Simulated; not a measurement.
# Molecular dynamics of SiNH₃Cl (part 1 of 4)

The run: molecular dynamics of SiNH₃Cl, multiplicity 2. Method and program: UKS PBE0/def2-mTZVP.

It belongs to a series of runs on one base structure; here: dynamics from the highest image of the converged band. Figures and captions count atoms from 1; the log counts them from 0 in places.

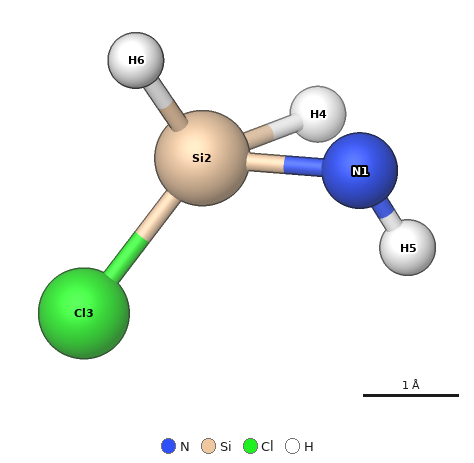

**Figure 1.** The structure as given in the input (ball-and-stick view, seen at a tilt; atoms are numbered from 1 in the order of the input). Bond lengths as drawn: Cl–Si 2.07 Å, H–N 1.02 Å, H–Si 1.48 to 1.59 Å and N–Si 1.70 Å.

Summary:

```json
{"quantity": "outcome", "value": "finished"}
{"quantity": "mean temperature over the second half", "value": "1262 K"}
{"quantity": "trajectory", "value": "200 steps, 100 fs"}
{"quantity": "ensemble", "value": "nve"}
{"quantity": "temperature in the input", "value": "100.0 K"}
{"quantity": "time step", "value": "0.5 fs"}
{"quantity": "potential energy (last step)", "value": "−21929.4869 eV"}
{"quantity": "mean-field energy (last step)", "value": "−21929.4869 eV"}
{"quantity": "⟨S²⟩ (last step)", "value": "0.757"}
{"quantity": "largest force (length of the vector) (last step)", "value": "3.538 eV/Å"}
{"quantity": "hardware", "value": "2 threads of Arm Neoverse V1, 24 GiB of memory available, shared host"}
{"quantity": "wall time", "value": "6 min (CPU time 12 min)"}
{"quantity": "peak memory", "value": "0.17 GiB"}
```

So short a trajectory is not equilibrated.

The input:
```yaml
crystal:
  periodic: [false, false, false]
  atoms:
    - { symbol: "N", position_ang: [-0.373285, 0.42681, -1.058942] }
    - { symbol: Si, position_ang: [0.251353, 0.061922, 0.482672] }
    - { symbol: Cl, position_ang: [1.136696, -1.745935, 0.944721] }
    - { symbol: H, position_ang: [-1.263915, 0.384619, 0.129402] }
    - { symbol: H, position_ang: [-0.786441, -0.337177, -1.595396] }
    - { symbol: H, position_ang: [1.077594, 1.145861, 1.051342] }
magnetization:
  spin_polarized: true
  initial_magnetization: 1
basis:
  gaussian: { orbitals: def2-mTZVP }
hamiltonian:
  xc: pbe0
md:
  timestep: 0.5
  n_steps: 200
  ensemble: nve
  temperature: 100.0
  initial_velocities: maxwell_boltzmann
  seed: 7621
```

Run as:
```bash
dft run input.yaml --threads 2 --pin off --max-ram 3072MiB --backend cpu --events-out ev --progress --plain --runs-dir out
```

The program's output:
```
Engine: dft, aarch64-unknown-linux-gnu
Functional definition: PBE0
  parameter a = 0.25
  parameter kappa = 0.804
  parameter beta = 0.06672455060314922
  exchange = (1 - a)*pbe_x(kappa = kappa, mu = beta*pi^2/3) + a*exact_x
  correlation = pbe_c(beta = beta)
694 factors; integrals over basis functions are off by at most 5.8e-4 eV
mean field evaluation 1: about -21921.8367 eV, gradient 4.2e1 eV
mean field evaluation 2: about -21885.0349 eV, gradient 8.5e1 eV
mean field evaluation 4: about -21929.0102 eV, gradient 4.4e0 eV
mean field evaluation 8: about -21929.1441 eV, gradient 2.7e-1 eV
mean field evaluation 16: about -21929.1450 eV, gradient 2.6e-4 eV
mean field -21929.14495938 eV, -805.8812131489 hartree, gradient 8.7e-5 eV, S^2 0.761342; 0 other end points of the search recorded, 0 dependent functions left out
the calculation of the forces begins
reference -21929.14498627 eV, -805.8812141371 hartree; 21, 20 occupied and 51, 52 virtual orbitals, 694 factors
md step     0: t =     0.00 fs  T =   100.0 K  F+E_penalty+E_count = -21929.14495938 eV  E_kin = 0.051704 eV  conserved = -21929.09325538 eV  (30 SCF iters)
these checks for a lower state are left out or cut short: starts, cluster_reference, orbital_swaps, neighbouring_geometries, increment
694 factors; integrals over basis functions are off by at most 5.7e-4 eV
mean field -21929.14375751 eV, -805.8811689809 hartree, gradient 1.6e-5 eV, S^2 0.761266; 0 other end points of the search recorded, 0 dependent functions left out
the calculation of the forces begins
reference -21929.14378436 eV, -805.8811699676 hartree; 21, 20 occupied and 51, 52 virtual orbitals, 694 factors
md step     1: t =     0.50 fs  T =    97.7 K  F+E_penalty+E_count = -21929.14375751 eV  E_kin = 0.050529 eV  conserved = -21929.09322864 eV  (28 SCF iters)
[... from here on the SCF iterations and repeated set-up lines of each step are left out, up to the last step ...]
md step     2: t =     1.00 fs  T =    91.7 K  F+E_penalty+E_count = -21929.14056897 eV  E_kin = 0.047414 eV  conserved = -21929.09315536 eV  (28 SCF iters)
md step     3: t =     1.50 fs  T =    84.1 K  F+E_penalty+E_count = -21929.13653650 eV  E_kin = 0.043475 eV  conserved = -21929.09306118 eV  (28 SCF iters)
md step     4: t =     2.00 fs  T =    77.6 K  F+E_penalty+E_count = -21929.13312505 eV  E_kin = 0.040145 eV  conserved = -21929.09298048 eV  (28 SCF iters)
md step     5: t =     2.50 fs  T =    74.8 K  F+E_penalty+E_count = -21929.13159278 eV  E_kin = 0.038653 eV  conserved = -21929.09293945 eV  (28 SCF iters)
md step     6: t =     3.00 fs  T =    76.7 K  F+E_penalty+E_count = -21929.13259159 eV  E_kin = 0.039650 eV  conserved = -21929.09294193 eV  (28 SCF iters)
md step     7: t =     3.50 fs  T =    83.4 K  F+E_penalty+E_count = -21929.13610628 eV  E_kin = 0.043137 eV  conserved = -21929.09296878 eV  (28 SCF iters)
md step     8: t =     4.00 fs  T =    94.3 K  F+E_penalty+E_count = -21929.14174340 eV  E_kin = 0.048753 eV  conserved = -21929.09299056 eV  (29 SCF iters)
md step     9: t =     4.50 fs  T =   108.7 K  F+E_penalty+E_count = -21929.14918335 eV  E_kin = 0.056199 eV  conserved = -21929.09298392 eV  (28 SCF iters)
md step    10: t =     5.00 fs  T =   126.9 K  F+E_penalty+E_count = -21929.15854751 eV  E_kin = 0.065606 eV  conserved = -21929.09294154 eV  (29 SCF iters)
md step    11: t =     5.50 fs  T =   150.2 K  F+E_penalty+E_count = -21929.17052523 eV  E_kin = 0.077653 eV  conserved = -21929.09287223 eV  (29 SCF iters)
md step    12: t =     6.00 fs  T =   180.8 K  F+E_penalty+E_count = -21929.18625300 eV  E_kin = 0.093459 eV  conserved = -21929.09279415 eV  (30 SCF iters)
md step    13: t =     6.50 fs  T =   221.1 K  F+E_penalty+E_count = -21929.20704182 eV  E_kin = 0.114314 eV  conserved = -21929.09272739 eV  (30 SCF iters)
md step    14: t =     7.00 fs  T =   273.4 K  F+E_penalty+E_count = -21929.23407091 eV  E_kin = 0.141383 eV  conserved = -21929.09268803 eV  (30 SCF iters)
md step    15: t =     7.50 fs  T =   339.3 K  F+E_penalty+E_count = -21929.26814010 eV  E_kin = 0.175455 eV  conserved = -21929.09268541 eV  (30 SCF iters)
md step    16: t =     8.00 fs  T =   419.3 K  F+E_penalty+E_count = -21929.30953064 eV  E_kin = 0.216810 eV  conserved = -21929.09272074 eV  (35 SCF iters)
md step    17: t =     8.50 fs  T =   512.9 K  F+E_penalty+E_count = -21929.35799515 eV  E_kin = 0.265208 eV  conserved = -21929.09278707 eV  (35 SCF iters)
md step    18: t =     9.00 fs  T =   618.9 K  F+E_penalty+E_count = -21929.41287140 eV  E_kin = 0.320000 eV  conserved = -21929.09287107 eV  (36 SCF iters)
md step    19: t =     9.50 fs  T =   735.6 K  F+E_penalty+E_count = -21929.47328547 eV  E_kin = 0.380328 eV  conserved = -21929.09295759 eV  (32 SCF iters)
md step    20: t =    10.00 fs  T =   861.3 K  F+E_penalty+E_count = -21929.53837045 eV  E_kin = 0.445334 eV  conserved = -21929.09303646 eV  (35 SCF iters)
md step    21: t =    10.50 fs  T =   994.7 K  F+E_penalty+E_count = -21929.60739428 eV  E_kin = 0.514285 eV  conserved = -21929.09310962 eV  (36 SCF iters)
md step    22: t =    11.00 fs  T =  1134.4 K  F+E_penalty+E_count = -21929.67970021 eV  E_kin = 0.586508 eV  conserved = -21929.09319225 eV  (36 SCF iters)
md step    23: t =    11.50 fs  T =  1278.7 K  F+E_penalty+E_count = -21929.75444963 eV  E_kin = 0.661144 eV  conserved = -21929.09330533 eV  (35 SCF iters)
md step    24: t =    12.00 fs  T =  1425.1 K  F+E_penalty+E_count = -21929.83028702 eV  E_kin = 0.736825 eV  conserved = -21929.09346194 eV  (36 SCF iters)
md step    25: t =    12.50 fs  T =  1569.5 K  F+E_penalty+E_count = -21929.90513839 eV  E_kin = 0.811483 eV  conserved = -21929.09365507 eV  (36 SCF iters)
md step    26: t =    13.00 fs  T =  1706.8 K  F+E_penalty+E_count = -21929.97632151 eV  E_kin = 0.882465 eV  conserved = -21929.09385665 eV  (36 SCF iters)
md step    27: t =    13.50 fs  T =  1831.5 K  F+E_penalty+E_count = -21930.04097638 eV  E_kin = 0.946946 eV  conserved = -21929.09403034 eV  (37 SCF iters)
md step    28: t =    14.00 fs  T =  1938.9 K  F+E_penalty+E_count = -21930.09663070 eV  E_kin = 1.002484 eV  conserved = -21929.09414694 eV  (37 SCF iters)
md step    29: t =    14.50 fs  T =  2025.9 K  F+E_penalty+E_count = -21930.14165718 eV  E_kin = 1.047462 eV  conserved = -21929.09419548 eV  (37 SCF iters)
md step    30: t =    15.00 fs  T =  2091.3 K  F+E_penalty+E_count = -21930.17545751 eV  E_kin = 1.081274 eV  conserved = -21929.09418359 eV  (36 SCF iters)
md step    31: t =    15.50 fs  T =  2135.7 K  F+E_penalty+E_count = -21930.19835341 eV  E_kin = 1.104222 eV  conserved = -21929.09413169 eV  (36 SCF iters)
md step    32: t =    16.00 fs  T =  2160.8 K  F+E_penalty+E_count = -21930.21127507 eV  E_kin = 1.117211 eV  conserved = -21929.09406375 eV  (37 SCF iters)
md step    33: t =    16.50 fs  T =  2168.9 K  F+E_penalty+E_count = -21930.21538484 eV  E_kin = 1.121384 eV  conserved = -21929.09400034 eV  (32 SCF iters)
md step    34: t =    17.00 fs  T =  2161.9 K  F+E_penalty+E_count = -21930.21175177 eV  E_kin = 1.117798 eV  conserved = -21929.09395422 eV  (32 SCF iters)
md step    35: t =    17.50 fs  T =  2141.5 K  F+E_penalty+E_count = -21930.20115067 eV  E_kin = 1.107223 eV  conserved = -21929.09392796 eV  (32 SCF iters)
md step    36: t =    18.00 fs  T =  2108.4 K  F+E_penalty+E_count = -21930.18402303 eV  E_kin = 1.090109 eV  conserved = -21929.09391399 eV  (38 SCF iters)
md step    37: t =    18.50 fs  T =  2063.1 K  F+E_penalty+E_count = -21930.16059829 eV  E_kin = 1.066701 eV  conserved = -21929.09389748 eV  (46 SCF iters)
md step    38: t =    19.00 fs  T =  2006.2 K  F+E_penalty+E_count = -21930.13112967 eV  E_kin = 1.037268 eV  conserved = -21929.09386146 eV  (38 SCF iters)
md step    39: t =    19.50 fs  T =  1938.7 K  F+E_penalty+E_count = -21930.09615824 eV  E_kin = 1.002364 eV  conserved = -21929.09379459 eV  (37 SCF iters)
md step    40: t =    20.00 fs  T =  1862.5 K  F+E_penalty+E_count = -21930.05668181 eV  E_kin = 0.962983 eV  conserved = -21929.09369921 eV  (38 SCF iters)
md step    41: t =    20.50 fs  T =  1780.4 K  F+E_penalty+E_count = -21930.01411171 eV  E_kin = 0.920518 eV  conserved = -21929.09359357 eV  (34 SCF iters)
md step    42: t =    21.00 fs  T =  1695.2 K  F+E_penalty+E_count = -21929.96998730 eV  E_kin = 0.876482 eV  conserved = -21929.09350513 eV  (34 SCF iters)
md step    43: t =    21.50 fs  T =  1609.4 K  F+E_penalty+E_count = -21929.92555648 eV  E_kin = 0.832100 eV  conserved = -21929.09345624 eV  (34 SCF iters)
md step    44: t =    22.00 fs  T =  1524.0 K  F+E_penalty+E_count = -21929.88144146 eV  E_kin = 0.787991 eV  conserved = -21929.09345005 eV  (34 SCF iters)
md step    45: t =    22.50 fs  T =  1439.2 K  F+E_penalty+E_count = -21929.83759543 eV  E_kin = 0.744127 eV  conserved = -21929.09346809 eV  (34 SCF iters)
md step    46: t =    23.00 fs  T =  1354.1 K  F+E_penalty+E_count = -21929.79358918 eV  E_kin = 0.700108 eV  conserved = -21929.09348075 eV  (34 SCF iters)
md step    47: t =    23.50 fs  T =  1268.0 K  F+E_penalty+E_count = -21929.74907010 eV  E_kin = 0.655607 eV  conserved = -21929.09346337 eV  (34 SCF iters)
md step    48: t =    24.00 fs  T =  1181.2 K  F+E_penalty+E_count = -21929.70415176 eV  E_kin = 0.610744 eV  conserved = -21929.09340738 eV  (40 SCF iters)
md step    49: t =    24.50 fs  T =  1095.2 K  F+E_penalty+E_count = -21929.65956241 eV  E_kin = 0.566241 eV  conserved = -21929.09332150 eV  (34 SCF iters)
md step    50: t =    25.00 fs  T =  1012.1 K  F+E_penalty+E_count = -21929.61652850 eV  E_kin = 0.523304 eV  conserved = -21929.09322418 eV  (34 SCF iters)
md step    51: t =    25.50 fs  T =   934.9 K  F+E_penalty+E_count = -21929.57649547 eV  E_kin = 0.483360 eV  conserved = -21929.09313531 eV  (34 SCF iters)
md step    52: t =    26.00 fs  T =   866.0 K  F+E_penalty+E_count = -21929.54082197 eV  E_kin = 0.447753 eV  conserved = -21929.09306865 eV  (35 SCF iters)
md step    53: t =    26.50 fs  T =   807.5 K  F+E_penalty+E_count = -21929.51056013 eV  E_kin = 0.417531 eV  conserved = -21929.09302884 eV  (35 SCF iters)
md step    54: t =    27.00 fs  T =   760.8 K  F+E_penalty+E_count = -21929.48637363 eV  E_kin = 0.393362 eV  conserved = -21929.09301187 eV  (34 SCF iters)
md step    55: t =    27.50 fs  T =   726.4 K  F+E_penalty+E_count = -21929.46859182 eV  E_kin = 0.375584 eV  conserved = -21929.09300746 eV  (34 SCF iters)
md step    56: t =    28.00 fs  T =   704.7 K  F+E_penalty+E_count = -21929.45736104 eV  E_kin = 0.364358 eV  conserved = -21929.09300335 eV  (33 SCF iters)
md step    57: t =    28.50 fs  T =   696.0 K  F+E_penalty+E_count = -21929.45282697 eV  E_kin = 0.359837 eV  conserved = -21929.09299028 eV  (33 SCF iters)
md step    58: t =    29.00 fs  T =   700.7 K  F+E_penalty+E_count = -21929.45526750 eV  E_kin = 0.362300 eV  conserved = -21929.09296774 eV  (35 SCF iters)
md step    59: t =    29.50 fs  T =   719.8 K  F+E_penalty+E_count = -21929.46509183 eV  E_kin = 0.372145 eV  conserved = -21929.09294728 eV  (35 SCF iters)
md step    60: t =    30.00 fs  T =   753.7 K  F+E_penalty+E_count = -21929.48265390 eV  E_kin = 0.389702 eV  conserved = -21929.09295144 eV  (35 SCF iters)
md step    61: t =    30.50 fs  T =   802.5 K  F+E_penalty+E_count = -21929.50790464 eV  E_kin = 0.414900 eV  conserved = -21929.09300503 eV  (35 SCF iters)
md step    62: t =    31.00 fs  T =   864.3 K  F+E_penalty+E_count = -21929.54001929 eV  E_kin = 0.446898 eV  conserved = -21929.09312121 eV  (33 SCF iters)
md step    63: t =    31.50 fs  T =   935.9 K  F+E_penalty+E_count = -21929.57720813 eV  E_kin = 0.483918 eV  conserved = -21929.09329023 eV  (34 SCF iters)
md step    64: t =    32.00 fs  T =  1012.3 K  F+E_penalty+E_count = -21929.61687464 eV  E_kin = 0.523394 eV  conserved = -21929.09348019 eV  (49 SCF iters)
md step    65: t =    32.50 fs  T =  1087.9 K  F+E_penalty+E_count = -21929.65611208 eV  E_kin = 0.562463 eV  conserved = -21929.09364935 eV  (34 SCF iters)
md step    66: t =    33.00 fs  T =  1157.7 K  F+E_penalty+E_count = -21929.69234671 eV  E_kin = 0.598583 eV  conserved = -21929.09376410 eV  (40 SCF iters)
md step    67: t =    33.50 fs  T =  1218.6 K  F+E_penalty+E_count = -21929.72386001 eV  E_kin = 0.630049 eV  conserved = -21929.09381078 eV  (40 SCF iters)
md step    68: t =    34.00 fs  T =  1269.2 K  F+E_penalty+E_count = -21929.75000715 eV  E_kin = 0.656210 eV  conserved = -21929.09379683 eV  (40 SCF iters)
md step    69: t =    34.50 fs  T =  1310.1 K  F+E_penalty+E_count = -21929.77110831 eV  E_kin = 0.677365 eV  conserved = -21929.09374322 eV  (40 SCF iters)
md step    70: t =    35.00 fs  T =  1343.1 K  F+E_penalty+E_count = -21929.78812057 eV  E_kin = 0.694445 eV  conserved = -21929.09367531 eV  (40 SCF iters)
md step    71: t =    35.50 fs  T =  1370.5 K  F+E_penalty+E_count = -21929.80223893 eV  E_kin = 0.708625 eV  conserved = -21929.09361405 eV  (34 SCF iters)
md step    72: t =    36.00 fs  T =  1394.4 K  F+E_penalty+E_count = -21929.81455776 eV  E_kin = 0.720986 eV  conserved = -21929.09357163 eV  (33 SCF iters)
md step    73: t =    36.50 fs  T =  1416.4 K  F+E_penalty+E_count = -21929.82586904 eV  E_kin = 0.732319 eV  conserved = -21929.09355001 eV  (34 SCF iters)
md step    74: t =    37.00 fs  T =  1437.2 K  F+E_penalty+E_count = -21929.83662395 eV  E_kin = 0.743082 eV  conserved = -21929.09354174 eV  (33 SCF iters)
md step    75: t =    37.50 fs  T =  1457.4 K  F+E_penalty+E_count = -21929.84704431 eV  E_kin = 0.753511 eV  conserved = -21929.09353317 eV  (33 SCF iters)
md step    76: t =    38.00 fs  T =  1477.3 K  F+E_penalty+E_count = -21929.85733154 eV  E_kin = 0.763822 eV  conserved = -21929.09351000 eV  (32 SCF iters)
md step    77: t =    38.50 fs  T =  1497.8 K  F+E_penalty+E_count = -21929.86788367 eV  E_kin = 0.774419 eV  conserved = -21929.09346457 eV  (32 SCF iters)
md step    78: t =    39.00 fs  T =  1520.2 K  F+E_penalty+E_count = -21929.87940513 eV  E_kin = 0.786002 eV  conserved = -21929.09340299 eV  (32 SCF iters)
md step    79: t =    39.50 fs  T =  1546.2 K  F+E_penalty+E_count = -21929.89280442 eV  E_kin = 0.799457 eV  conserved = -21929.09334729 eV  (32 SCF iters)
md step    80: t =    40.00 fs  T =  1577.3 K  F+E_penalty+E_count = -21929.90885149 eV  E_kin = 0.815522 eV  conserved = -21929.09332930 eV  (33 SCF iters)
md step    81: t =    40.50 fs  T =  1613.6 K  F+E_penalty+E_count = -21929.92769613 eV  E_kin = 0.834320 eV  conserved = -21929.09337580 eV  (32 SCF iters)
md step    82: t =    41.00 fs  T =  1653.6 K  F+E_penalty+E_count = -21929.94847138 eV  E_kin = 0.854979 eV  conserved = -21929.09349272 eV  (38 SCF iters)
md step    83: t =    41.50 fs  T =  1693.4 K  F+E_penalty+E_count = -21929.96921572 eV  E_kin = 0.875557 eV  conserved = -21929.09365865 eV  (37 SCF iters)
md step    84: t =    42.00 fs  T =  1727.9 K  F+E_penalty+E_count = -21929.98720915 eV  E_kin = 0.893377 eV  conserved = -21929.09383229 eV  (37 SCF iters)
md step    85: t =    42.50 fs  T =  1751.6 K  F+E_penalty+E_count = -21929.99960913 eV  E_kin = 0.905639 eV  conserved = -21929.09396968 eV  (37 SCF iters)
md step    86: t =    43.00 fs  T =  1760.2 K  F+E_penalty+E_count = -21930.00413276 eV  E_kin = 0.910093 eV  conserved = -21929.09403976 eV  (37 SCF iters)
md step    87: t =    43.50 fs  T =  1751.3 K  F+E_penalty+E_count = -21929.99954554 eV  E_kin = 0.905514 eV  conserved = -21929.09403142 eV  (37 SCF iters)
md step    88: t =    44.00 fs  T =  1725.0 K  F+E_penalty+E_count = -21929.98584068 eV  E_kin = 0.891888 eV  conserved = -21929.09395283 eV  (37 SCF iters)
md step    89: t =    44.50 fs  T =  1683.2 K  F+E_penalty+E_count = -21929.96412066 eV  E_kin = 0.870296 eV  conserved = -21929.09382512 eV  (37 SCF iters)
md step    90: t =    45.00 fs  T =  1629.7 K  F+E_penalty+E_count = -21929.93627233 eV  E_kin = 0.842597 eV  conserved = -21929.09367540 eV  (37 SCF iters)
md step    91: t =    45.50 fs  T =  1568.6 K  F+E_penalty+E_count = -21929.90454631 eV  E_kin = 0.811016 eV  conserved = -21929.09353017 eV  (37 SCF iters)
md step    92: t =    46.00 fs  T =  1504.2 K  F+E_penalty+E_count = -21929.87114436 eV  E_kin = 0.777734 eV  conserved = -21929.09341004 eV  (44 SCF iters)
md step    93: t =    46.50 fs  T =  1440.1 K  F+E_penalty+E_count = -21929.83790037 eV  E_kin = 0.744575 eV  conserved = -21929.09332529 eV  (38 SCF iters)
md step    94: t =    47.00 fs  T =  1378.7 K  F+E_penalty+E_count = -21929.80611983 eV  E_kin = 0.712846 eV  conserved = -21929.09327397 eV  (38 SCF iters)
md step    95: t =    47.50 fs  T =  1321.7 K  F+E_penalty+E_count = -21929.77660611 eV  E_kin = 0.683362 eV  conserved = -21929.09324386 eV  (38 SCF iters)
md step    96: t =    48.00 fs  T =  1270.0 K  F+E_penalty+E_count = -21929.74984376 eV  E_kin = 0.656626 eV  conserved = -21929.09321811 eV  (37 SCF iters)
md step    97: t =    48.50 fs  T =  1224.4 K  F+E_penalty+E_count = -21929.72624508 eV  E_kin = 0.633060 eV  conserved = -21929.09318501 eV  (37 SCF iters)
md step    98: t =    49.00 fs  T =  1185.9 K  F+E_penalty+E_count = -21929.70631830 eV  E_kin = 0.613173 eV  conserved = -21929.09314539 eV  (37 SCF iters)
md step    99: t =    49.50 fs  T =  1155.7 K  F+E_penalty+E_count = -21929.69064553 eV  E_kin = 0.597532 eV  conserved = -21929.09311381 eV  (32 SCF iters)
md step   100: t =    50.00 fs  T =  1134.4 K  F+E_penalty+E_count = -21929.67966131 eV  E_kin = 0.586551 eV  conserved = -21929.09310985 eV  (32 SCF iters)
md step   101: t =    50.50 fs  T =  1122.2 K  F+E_penalty+E_count = -21929.67336211 eV  E_kin = 0.580218 eV  conserved = -21929.09314448 eV  (33 SCF iters)
```
